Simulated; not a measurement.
# 2H-VS2 monolayer in a perpendicular field

What dipole does a perpendicular field induce in the 2H-VS2 monolayer? A positive field points along +c.

Method: plane-wave DFT, PBE-D3(BJ), built-in PAW.

## 1. Starting point

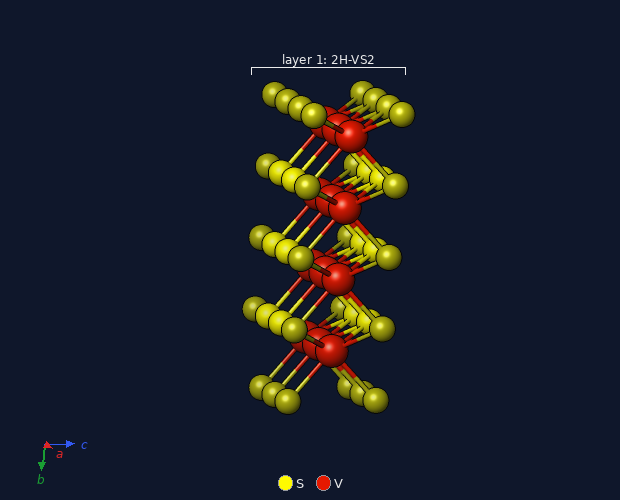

The starting structure, seen from the side, with the c axis across the page (sulfur yellow, vanadium red). 2×3×1 cells are drawn. Some periodic images of atoms are drawn too.

The cell holds 3 atoms: 2 S and 1 V. Its edges and angles: a = 3.170 Å, b = 3.170 Å, c = 37.448 Å, α = 90.0°, β = 90.0°, γ = 120.0°. Vacuum lies along c.

## 2. Relaxation

The starting cell is a guess, so the in-plane lattice and the atoms are relaxed first, with the slab cut off from its images along the normal.

input.yaml

```yaml
crystal:
  lattice:
    - [3.17, 0.0, 0.0]
    - [-1.585, 2.74530053, 0.0]
    - [0.0, 0.0, 37.4484923681]
  atoms:
    - { symbol: S, position: [0.3333333333, 0.6666666667, 0.4566271943] }
    - { symbol: V, position: [0.0, 0.0, 0.5], spin: 1.0 }
    - { symbol: S, position: [0.3333333333, 0.6666666667, 0.5433728057] }
  periodic: [true, true, false]
magnetization:
  spin_polarized: true
kpoints:
  mp_grid: { grid: [12, 12, 1] }
hamiltonian:
  xc: pbe
  dispersion: d3bj
scf:
  occupations: { method: fermi_dirac, width: 0.05 }
  convergence: { dr2_threshold: 1.0e-09 }
relax:
  f_tol: 0.004
  max_steps: 90
  cell: {}
output:
  write_potential: true
  write_density: true
  volumetric_format: npy
```

The run is started by

```bash
> dft run input.yaml --threads 2 --pin off --max-ram 3072MiB --backend cpu --events-out ev --progress --plain --runs-dir out
```

Numbers of over 12 decimals in the logs are rounded to 6 here.

Log:

```text
Warning: relax.cell: scf.convergence.dr2_threshold = 1e-9 eV is looser than the 1.70918209669e-10 eV advised for a relaxation that steers and ends on the stress (1e-10 eV for each atom of the cell: 3, times the square of relax.cell.stress_2d_tol = 0.05 N/m over 13.2 Å (the atoms' height at the walk's start and 5 Å past either face), 3.774e-2 GPa, over a crystal's default 0.05). What an SCF threshold leaves in a stress goes as its square root, and in the free energy as the threshold itself, and one threshold admits the most on a small cell: [figures from the program's tests cut] Set scf.convergence.dr2_threshold to 1.70918209669e-10 eV or tighter. [rest of the remark cut]
Engine: dft, aarch64-unknown-linux-gnu
Pseudopotentials: kind: paw
Pseudopotential: S, paw, valence charge 6, recommended cutoff 420 eV (normal), S.paw
Pseudopotential: V, paw, valence charge 13, recommended cutoff 420 eV (normal), V.paw
Functional definition: PBE
  parameter kappa = 0.804
  parameter beta = 0.066725
  exchange = pbe_x(kappa = kappa, mu = beta*pi^2/3)
  correlation = pbe_c(beta = beta)
Crystal: 3 atoms, lattice volume = 325.899 Å³
Basis set: ecut = 420 eV, 6353 PW (Γ), exchange–correlation on 48×48×512 points (8 copies of the dense FFT grid, shifted against one another)
Bands: 17, of which v1, the nominal top of the filled ones, is band 13 counted from 1 (12 counted from 0)
Symmetry: 12 space group operations
Space group: P-6m2 (ITA 187), of the structure as read, at distance tolerance 6.9e-5 Å
Magnetic group: BNS 187.209 (UNI 1439), of the structure as read, at distance tolerance 6.9e-5 Å
k-points: 19 of 144 (time reversal used)
Non-local potential: S, projectors of the file, l = 0: 2, l = 1: 2, l = 2: 2
Non-local potential: V, projectors of the file, l = 0: 3, l = 1: 2, l = 2: 3, l = 3: 1
PAW form: soft (Blöchl's): semilocal exchange-correlation on the pseudo side does not see the compensation charge
PAW one-centre angular grid: S, 110 points (default); XC on 64 Gauss nodes
PAW one-centre angular grid: V, 590 points (default); XC on 64 Gauss nodes
Initial density: superposition of atomic densities (neutral atoms: chi_scale 0, normalization atom)
Starting moments: Σ|m| = 1 μB on 1 of 3 sites
Initial wavefunctions: pseudopotential atomic-orbital guess
Functional: x = pbe(κ = 0.804, μ = 0.219515), c = pbe(β = 0.066725)
SCF iter   1: F=—  HF=-4720.760770 eV  |F-HF|=—  |Δ(HF+E_count)|=         —  Δρ=1.50e-2 (↑1.50e-2 ↓1.18e-2)  dr2=2.61e0  dr2_m=3.65e-2  M=0.825 μB ∫|m|=0.988 μB  β_m=0.30  ethr=3.10e-3  ⟨swp⟩=15.3  Hψ=6065  notcnv=0
Mixer restart at iter 1: flushing history
preconditioner: auto → LDOS  [metal: Δε(μ)=0.010 eV  Ē_g=7.423 eV  σ=0.050 eV  W_gap=0.05  n_scr=20 (ndim 8)  ℏωp=8.5 eV  f_vac=0.799  D(μ)=1.34/eV (n_scr^D=10)]
spin=Collinear: LDOS preconditioning applied to the charge; magnetization (m = ρ↑ − ρ↓) channel mixes plain (no charge-response kernel on spin).
SCF iter   2: F=—  HF=-4719.910626 eV  |F-HF|=—  |Δ(HF+E_count)|=   8.50e-1  Δρ=7.14e-3 (↑7.14e-3 ↓6.59e-3)  dr2=5.96e-1  dr2_m=1.31e-2  M=0.856 μB ∫|m|=1.031 μB  β_m=0.41  ethr=3.10e-3  ⟨swp⟩=3.6  Hψ=1752  notcnv=0
SCF iter   3: F=—  HF=-4719.737518 eV  |F-HF|=—  |Δ(HF+E_count)|=   1.73e-1  Δρ=2.81e-3 (↑2.11e-3 ↓2.81e-3)  dr2=3.73e-2  dr2_m=3.33e-3  M=0.893 μB ∫|m|=1.080 μB  β_m=0.60  ethr=2.39e-3  ⟨swp⟩=3.2  Hψ=1234  notcnv=0
SCF iter   4: F=—  HF=-4719.784675 eV  |F-HF|=—  |Δ(HF+E_count)|=         —  Δρ=1.59e-3 (↑9.92e-4 ↓1.59e-3)  dr2=4.33e-3  dr2_m=4.44e-3  M=0.960 μB ∫|m|=1.197 μB  β_m=0.60  ethr=1.49e-4  ⟨swp⟩=3.5  Hψ=1716  notcnv=0
SCF iter   5: F=—  HF=-4719.787583 eV  |F-HF|=—  |Δ(HF+E_count)|=   2.91e-3  Δρ=9.68e-4 (↑9.68e-4 ↓7.53e-4)  dr2=3.91e-4  dr2_m=2.12e-3  M=0.973 μB ∫|m|=1.236 μB  β_m=0.80  ethr=1.73e-5  ⟨swp⟩=2.9  Hψ=1279  notcnv=0
SCF iter   6: F=—  HF=-4719.789136 eV  |F-HF|=—  |Δ(HF+E_count)|=   1.55e-3  Δρ=4.84e-4 (↑4.84e-4 ↓4.59e-4)  dr2=7.39e-3  dr2_m=1.46e-5  M=0.980 μB ∫|m|=1.271 μB  β_m=0.80  ethr=1.57e-6  ⟨swp⟩=3.4  Hψ=1658  notcnv=0
SCF iter   7: F=—  HF=-4719.788379 eV  |F-HF|=—  |Δ(HF+E_count)|=         —  Δρ=6.25e-5 (↑6.25e-5 ↓5.75e-5)  dr2=4.11e-5  dr2_m=4.24e-6  M=0.982 μB ∫|m|=1.283 μB  β_m=0.80  ethr=1.57e-6  ⟨swp⟩=3.7  Hψ=1627  notcnv=0
SCF iter   8: F=—  HF=-4719.788388 eV  |F-HF|=—  |Δ(HF+E_count)|=   9.44e-6  Δρ=1.98e-5 (↑1.07e-5 ↓1.98e-5)  dr2=6.32e-7  dr2_m=6.14e-7  M=0.982 μB ∫|m|=1.284 μB  β_m=0.90  ethr=1.65e-7  ⟨swp⟩=3.0  Hψ=1223  notcnv=0
SCF iter   9: F=—  HF=-4719.788390 eV  |F-HF|=—  |Δ(HF+E_count)|=   1.51e-6  Δρ=2.90e-6 (↑2.42e-6 ↓2.90e-6)  dr2=6.90e-8  dr2_m=1.38e-8  M=0.982 μB ∫|m|=1.285 μB  β_m=0.81  ethr=2.53e-9  ⟨swp⟩=3.2  Hψ=1452  notcnv=0
SCF iter  10: F=—  HF=-4719.788390 eV  |F-HF|=—  |Δ(HF+E_count)|=   3.98e-9  Δρ=1.17e-6 (↑1.16e-6 ↓1.17e-6)  dr2=2.35e-8  dr2_m=5.41e-10  M=0.982 μB ∫|m|=1.285 μB  β_m=0.90  ethr=2.76e-10  ⟨swp⟩=3.4  Hψ=1347  notcnv=0
SCF iter  11: F=—  HF=-4719.788390 eV  |F-HF|=—  |Δ(HF+E_count)|=   1.00e-8  Δρ=2.82e-7 (↑2.82e-7 ↓2.11e-7)  dr2=1.34e-9  dr2_m=2.03e-11  M=0.982 μB ∫|m|=1.285 μB  β_m=0.91  ethr=9.39e-11  ⟨swp⟩=2.7  Hψ=1106  notcnv=0
SCF iter  12: F=—  HF=-4719.788390 eV  |F-HF|=—  |Δ(HF+E_count)|=   1.14e-9  Δρ=3.92e-8 (↑3.92e-8 ↓2.68e-8)  dr2=1.77e-11  dr2_m=1.80e-12  M=0.982 μB ∫|m|=1.285 μB  β_m=0.96  ethr=5.38e-12  ⟨swp⟩=3.4  Hψ=1356  notcnv=0
SCF iter  13: F=-4719.788390 eV  HF=-4719.788390 eV  |F-HF|=6.91e-11  |Δ(HF+E_count)|=  5.48e-10  Δρ=4.45e-8 (↑4.45e-8 ↓3.48e-8)  dr2=3.38e-11  dr2_m=1.40e-13  M=0.982 μB ∫|m|=1.285 μB  ethr=1.00e-12  ⟨swp⟩=7.3  Hψ=3933  notcnv=0
SCF 1 converged in 13 iterations: F = -4719.788390 eV  dr2 = 3.38e-11
  greatest PAW one-centre occupation: 1.000 electrons in one spin orbital (limit 2), on the V atom at site 1 (counted from 0), in its partial waves of l = 0
relax step   1: F+E_penalty+E_count = -4719.78838986 eV  Δ(F+E_penalty+E_count) = +0.000e0 eV  max|allowed force component| = 1.925e0 eV/Å  Δτ_max = 0.0000 Å  P = -3.690 N/m  Ω = 325.899 Å³  fix = [c, alpha, beta]  reactions: c +0.000 N/m  (13 SCF iters, accepted)
Crystal: 3 atoms, lattice volume = 336.866 Å³
Basis set: ecut = 420 eV, 6701 PW (Γ), exchange–correlation on 48×48×512 points (8 copies of the dense FFT grid, shifted against one another)
Initial density: handed on by an earlier stage of this run
Starting moments: Σ|m| = 1 μB on 1 of 3 sites; this step starts from the density that it was given
Initial wavefunctions: those handed on with the density
iter 1 solved again at ethr=2.28e-4 eV; its pass at ethr=3.10e-3 eV (dr2=5.69e-2 eV) is discarded
[...]
SCF iter   6: F=—  HF=-4720.071458 eV  |F-HF|=—  |Δ(HF+E_count)|=   7.86e-8  Δρ=5.96e-6 (↑5.96e-6 ↓3.17e-6)  dr2=1.64e-7  dr2_m=2.67e-8  M=0.931 μB ∫|m|=1.111 μB  β_m=0.86  ethr=9.16e-9  ⟨swp⟩=3.2  Hψ=1394  notcnv=0
SCF iter   7: F=—  HF=-4720.071458 eV  |F-HF|=—  |Δ(HF+E_count)|=   2.26e-7  Δρ=1.16e-6 (↑1.16e-6 ↓1.10e-6)  dr2=2.39e-9  dr2_m=2.75e-9  M=0.931 μB ∫|m|=1.111 μB  β_m=0.93  ethr=6.56e-10  ⟨swp⟩=3.0  Hψ=1243  notcnv=0
SCF iter   8: F=—  HF=-4720.071458 eV  |F-HF|=—  |Δ(HF+E_count)|=   1.19e-7  Δρ=4.54e-7 (↑4.54e-7 ↓1.78e-7)  dr2=3.65e-10  dr2_m=2.42e-10  M=0.931 μB ∫|m|=1.111 μB  β_m=0.94  ethr=9.56e-12  ⟨swp⟩=3.7  Hψ=1585  notcnv=0
SCF iter   9: F=-4720.071458 eV  HF=-4720.071458 eV  |F-HF|=7.65e-10  |Δ(HF+E_count)|=   3.77e-9  Δρ=2.73e-7 (↑2.73e-7 ↓1.64e-7)  dr2=6.26e-10  dr2_m=2.82e-11  M=0.931 μB ∫|m|=1.111 μB  ethr=1.46e-12  ⟨swp⟩=8.1  Hψ=4802  notcnv=0
SCF 3 converged in 9 iterations: F = -4720.071458 eV  dr2 = 6.26e-10
relax step   3: F+E_penalty+E_count = -4720.07145797 eV  Δ(F+E_penalty+E_count) = -7.435e-2 eV  max|allowed force component| = 1.067e-1 eV/Å  Δτ_max = 0.0672 Å  P = -1.029 N/m  Ω = 324.478 Å³  energy of the carried Pulay correction = +3.080e-5 eV  fix = [c, alpha, beta]  reactions: c +0.000 N/m  (9 SCF iters, accepted)
[...]
relax step   4: F+E_penalty+E_count = -4720.07524522 eV  Δ(F+E_penalty+E_count) = -3.787e-3 eV  max|allowed force component| = 3.277e-2 eV/Å  Δτ_max = 0.0001 Å  P = -0.197 N/m  Ω = 320.887 Å³  energy of the carried Pulay correction = +1.092e-4 eV  fix = [c, alpha, beta]  reactions: c +0.000 N/m  (9 SCF iters, accepted)
[...]
relax step   5: F+E_penalty+E_count = -4720.07541498 eV  Δ(F+E_penalty+E_count) = -1.698e-4 eV  max|allowed force component| = 1.705e-3 eV/Å  Δτ_max = 0.0013 Å  P = -0.003 N/m  Ω = 320.200 Å³  energy of the carried Pulay correction = +1.243e-4 eV  fix = [c, alpha, beta]  reactions: c +0.000 N/m  (7 SCF iters, accepted)
Initial wavefunctions: pseudopotential atomic-orbital guess (no wavefunctions were taken with the density)
iter 1 solved again at ethr=1.89e-7 eV; its pass at ethr=3.10e-3 eV (dr2=4.72e-5 eV) is discarded
SCF iter   1: F=—  HF=-4720.075270 eV  |F-HF|=—  |Δ(HF+E_count)|=         —  Δρ=4.37e-6 (↑4.30e-6 ↓4.37e-6)  dr2=1.48e-7  dr2_m=2.51e-9  M=0.912 μB ∫|m|=1.072 μB  β_m=0.65  ethr=1.89e-7  ⟨swp⟩=5.7  Hψ=9243  notcnv=0
preconditioner: auto → LDOS  [metal: Δε(μ)=0.008 eV  Ē_g=7.347 eV  σ=0.050 eV  W_gap=0.04  n_scr=18 (ndim 8)  ℏωp=8.6 eV  f_vac=0.811  D(μ)=1.09/eV (n_scr^D=8)]
spin=Collinear: LDOS preconditioning applied to the charge; magnetization (m = ρ↑ − ρ↓) channel mixes plain (no charge-response kernel on spin).
SCF iter   2: F=—  HF=-4720.075271 eV  |F-HF|=—  |Δ(HF+E_count)|=   7.40e-7  Δρ=2.34e-6 (↑2.34e-6 ↓1.67e-6)  dr2=2.62e-8  dr2_m=1.37e-9  M=0.912 μB ∫|m|=1.072 μB  β_m=0.58  ethr=5.90e-10  ⟨swp⟩=3.7  Hψ=1677  notcnv=0
SCF iter   3: F=—  HF=-4720.075271 eV  |F-HF|=—  |Δ(HF+E_count)|=   3.17e-8  Δρ=5.53e-7 (↑5.53e-7 ↓5.45e-7)  dr2=1.89e-9  dr2_m=5.22e-11  M=0.912 μB ∫|m|=1.072 μB  β_m=0.59  ethr=1.05e-10  ⟨swp⟩=2.9  Hψ=1133  notcnv=0
SCF iter   4: F=—  HF=-4720.075271 eV  |F-HF|=—  |Δ(HF+E_count)|=   6.36e-8  Δρ=3.17e-7 (↑3.17e-7 ↓2.40e-7)  dr2=4.47e-10  dr2_m=1.46e-11  M=0.912 μB ∫|m|=1.072 μB  β_m=0.60  ethr=7.55e-12  ⟨swp⟩=3.2  Hψ=1410  notcnv=0
SCF iter   5: F=-4720.075271 eV  HF=-4720.075271 eV  |F-HF|=8.51e-9  |Δ(HF+E_count)|=   2.94e-8  Δρ=1.12e-7 (↑1.12e-7 ↓8.39e-8)  dr2=4.81e-11  dr2_m=3.31e-12  M=0.912 μB ∫|m|=1.072 μB  ethr=1.79e-12  ⟨swp⟩=10.0  Hψ=4948  notcnv=0
SCF 6 converged in 5 iterations: F = -4720.075271 eV  dr2 = 4.81e-11
relax step   6: F+E_penalty+E_count = -4720.07527117 eV  Δ(F+E_penalty+E_count) = +1.438e-4 eV  max|allowed force component| = 1.772e-3 eV/Å  Δτ_max = 0.0000 Å  P = -0.000 N/m  Ω = 320.200 Å³  fix = [c, alpha, beta]  reactions: c +0.000 N/m  stress off target by 3.59e-4 N/m on what of the cell is left free  SCF on the basis re-selected at this cell (its energy is not comparable with the rows above)  (5 SCF iters)
basis re-selected at this cell: Δ(F+E_penalty+E_count) = +1.438e-4 eV, ΔP = +0.002 N/m vs the last step (what re-selecting the basis moved, of the pressure what is left beyond the Pulay correction that the steps carried, after the strain that the cell walked since its last selection, with what the two solves' SCF thresholds leave and, on support functions, any second-order correction that the steps lacked; it is no m [...]
WARN: The output density's exchange-correlation potential varies sharply where the density is thin. Do not read a vacuum level from v_tot or v_xc, or from such a field of the output density. On a cell that repeats whose density bears no net charge and no dipole along the vacuum's axis use v_es (v_loc + v_h of the components); under efield.dipole_correction with no amplitude use v_es + v_field, which holds any externa [...]
SCF converged after 5 iterations
Magnetization: 0.9120 μB (12.9560 up, 12.0440 down)
Absolute magnetization: 1.0716 μB (∫|ρ↑−ρ↓|, with the PAW one-centre terms)
Spin contamination: 0.0166 ħ² per cell (⟨S²⟩ above its minimum at these occupations)
Per-site moments (μB) at R_I (Å): [(-0.022593, 0.969014), (0.742268, 0.969014), (-0.022593, 0.969014)]
Free energy (F): -4720.075271 eV
Harris-Foulkes:  -4720.075271 eV  (|F-HF|=8.51e-9)
Internal energy: -4720.066272 eV  (E = F + TS)
E sigma→0 (E₀):  -4720.070772 eV
Entropy (-TS):   -0.008999 eV (-3.000 meV/atom)
Fermi energy:    -5.935793 eV
--- Per-component energies (eV) ---
  E_band       = -590.767357
  E_kinetic    = 551.104315
  E_local      = -54617.079043  (includes V_loc(G=0)·N_el)
  E_nonlocal   = 10.382512
  E_hartree    = 27006.309127
  E_xc         = -325.299996
  E_vxc        = -341.071374  (∫ρ·V_xc dr)
  E_paw        = -2312.773848  (= ΣΔE_a)
  E_vpaw       = -206.722072  (= ΣTr[D̂ρ^β])
  E_aug_tail   = 0.000268  (compensation charges beyond the density's cutoff)
  E_ewald      = 24968.188766
  E_disp       = -0.898373  (pairwise vdW)
  E_smearing   = -0.008999  (= −TS)
  E_closure    = 0.000000  (closes the sum)
  Σ components = -4720.075271   (vs F -4720.075271, Δ=0.00e0)
--- Forces (eV/Å), atoms counted from 1 ---
  atom   1  S      0.00000000    -0.00000000    -0.00177227
  atom   2  V      0.00000000     0.00000000     0.00000000
  atom   3  S     -0.00000000    -0.00000000     0.00177227
  max |Σ_I F_I| component: 9.25e-17 eV/Å
--- 2D stress c σ (N/m, compression-positive) ---
       -0.000359      -0.000000      -0.000000
        0.000000      -0.000359       0.000000
        0.000000       0.000000       0.000000
  P = ½ c Tr σ = -0.0004 N/m
--- Band table (eV; the first three rows and the last of 38) ---
  k-point 0 ↑: bands = [... 9 lower, -7.5073, -6.9694, -6.9694, -5.8875, -3.2965, -3.2965, -3.1502, -3.1502]
  k-point 1 ↑: bands = [... 9 lower, -7.7486, -7.1071, -6.8718, -5.9298, -3.5050, -3.4561, -3.2920, -3.1905]
  k-point 2 ↑: bands = [... 9 lower, -7.7779, -7.4393, -6.8961, -6.1084, -3.9740, -3.7319, -3.6379, -2.9528]
  k-point 18 ↓: bands = [... 9 lower, -9.1725, -8.9858, -7.3670, -5.1442, -3.9582, -3.1880, -2.9056, -1.9114]
  the weakly bound empty levels are not read free of the cell's end (no_gap_told)
--- Relaxed structure (5 steps of the walk, 5 accepted, 1 SCFs on fresh bases) ---
  F+E_penalty+E_count = -4720.07527117 eV   max|allowed force component| = 1.772e-3 eV/Å   (the final SCF, on the basis selected at the relaxed cell)
  cell:  # Å, volume = 320.2000 Å³
    - [3.142159, 0.0, 0.0]
    - [-1.571080, 2.721190, 0.0]
    - [0.0, 0.0, 37.4484923681]
  atoms:
    - { symbol: S, position: [0.333333, 0.666667, 0.460147] }
    - { symbol: V, position: [0, -2.878355989888597e-17, 0.5] }
    - { symbol: S, position: [0.333333, 0.666667, 0.539853] }
```

Wall time 59 s (2 threads of Arm Neoverse V2, shared host); peak memory 0.63 GiB.

Step by step:

| step | energy less that of the first step (eV) | largest force component (eV/Å) | volume (Å³) |
| --- | --- | --- | --- |
| 1 | 0.0000 | 1.9251 | 325.90 |
| 2 | -0.2087 | 0.7220 | 336.87 |
| 3 | -0.2831 | 0.1067 | 324.48 |
| 4 | -0.2869 | 0.0328 | 320.89 |
| 5 | -0.2870 | 0.0017 | 320.20 |
| 6* | -0.2869 | 0.0018 | 320.20 |

Relaxation steps marked * repeat the geometry before them on a plane-wave basis chosen anew for their cell, so energy and pressure can jump there.

Forces are held to the 12 operations that the run works with; a distortion that breaks them can't arise in this run.

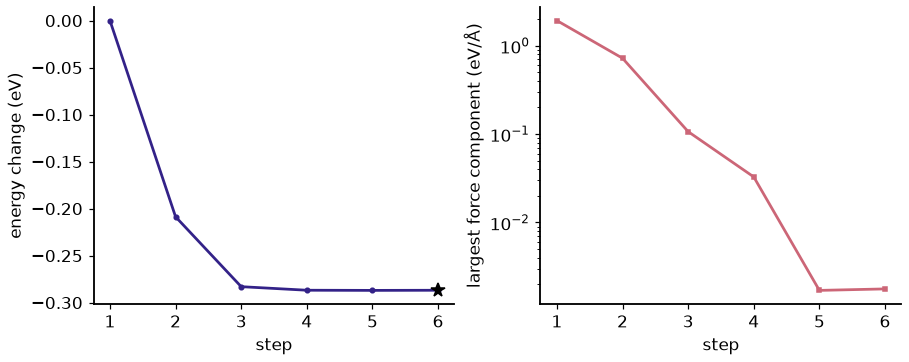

Energy and largest force along the relaxation. Stars mark steps on a basis chosen anew.

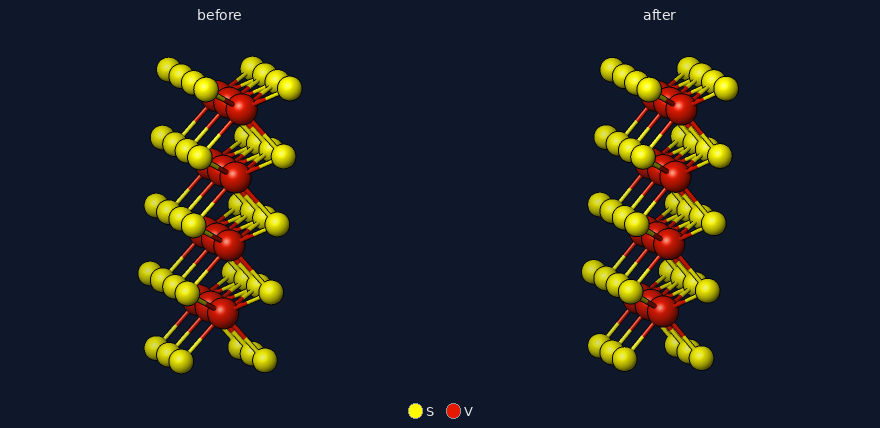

The structure before and after the relaxation, drawn at the same scale.

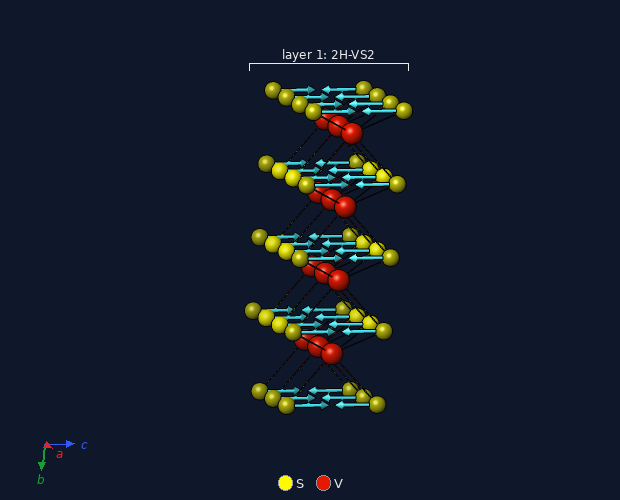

Displacements in the relaxation, exaggerated, measured against the changing cell; the longest in the cell stands for 0.13 Å. 2×3×1 cells are drawn. Some periodic images of atoms are drawn too.

| cell as run | before | after | change |
| --- | --- | --- | --- |
| a (Å) | 3.170 | 3.142 | -0.9 % |
| b (Å) | 3.170 | 3.142 | -0.9 % |

The atoms that moved most (Å, along periodic axes as changes of fractional coordinates times the final cell, across vacuum about the mean position):

| atom | dx | dy | dz | length |
| --- | --- | --- | --- | --- |
| S1 | 0.000 | 0.000 | 0.132 | 0.132 |
| S3 | 0.000 | 0.000 | -0.132 | 0.132 |

Final coordinates:

```xyz
3
Lattice="3.1422 0.0000 0.0000 -1.5711 2.7212 0.0000 0.0000 0.0000 37.4485" Properties=species:S:1:pos:R:3
S     0.0000    1.8141   17.2318
V     0.0000    0.0000   18.7242
S     0.0000    1.8141   20.2167
```

Numbers from this step:

| Property | Result |
| --- | --- |
| energy at zero smearing | -4720.0708 eV |
| total moment | 0.9120 μB |
| site moments | -0.02259, 0.7423, -0.02259 μB |

Site moment by atom:

| atom | site moment (μB) |
| --- | --- |
| S1 | -0.023 |
| V2 | 0.742 |
| S3 | -0.023 |

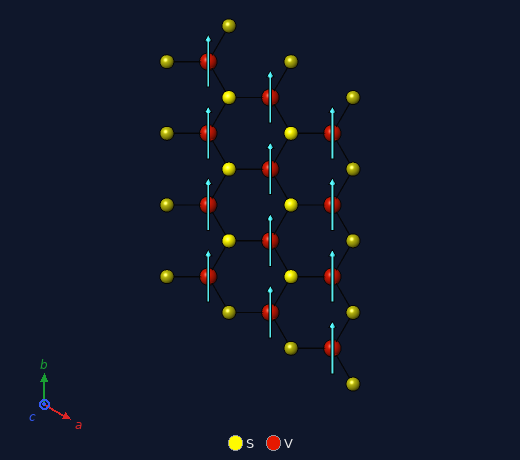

Site moment as arrows, the longest 0.742 μB. Up and down stand for the sign. Arrows give size and sign along the axis of quantisation, drawn up and down the page. 2×3×1 cells are drawn. Some periodic images of atoms are drawn too.

The lattice constant a goes from 3.170 to 3.142 Å.

(Continued in part 2 of 3.)

[Logs are printed without paths, hosts, clocks, repeated set-up lines and the standing remarks that a program may print on its own settings, such as how far it seeks lower states.]

[Hosts, paths, dates, database ids (printed as entryN), source tags and the programs' standing remarks are cut or masked in the printed files.]

[Maps of the electrostatic potential energy from the program leave out the sawtooth potential of an applied field or a dipole correction, so their vacuum need not be flat; planar profiles and work functions include it.]
